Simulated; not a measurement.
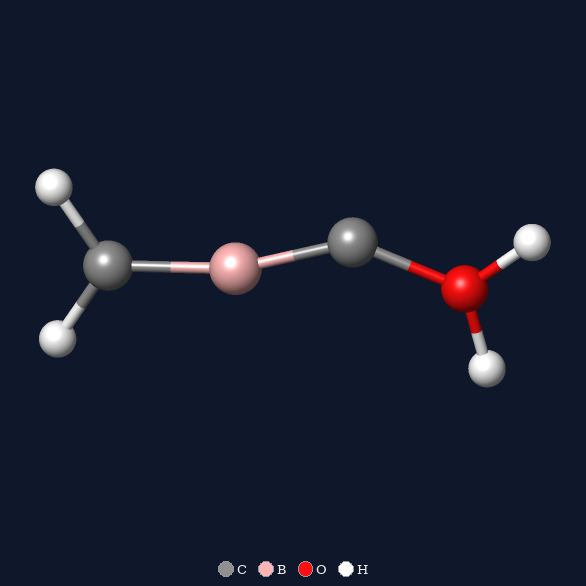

Rendered structure (ball-and-stick style).

The species has charge +1 and is a spin singlet. Computed geometry: PBE-D4/def2-SVP optimisation. No frequency run is at hand to confirm it as a minimum.

Question: Which formula does it have?

Answer: C2H4BO(+), 8 atoms: 2 carbon, 4 hydrogen, 1 boron and 1 oxygen.

Question: Count the bonded pairs by element.

Answer: 2 C–B, 2 C–H, 2 O–H, 1 C–O. Sticks follow a distance rule.

The calculation behind this (8 atoms in its input) needed 17 s on 2 threads of Arm Neoverse V1. The host was shared, so the time is rough. The program was a development build.
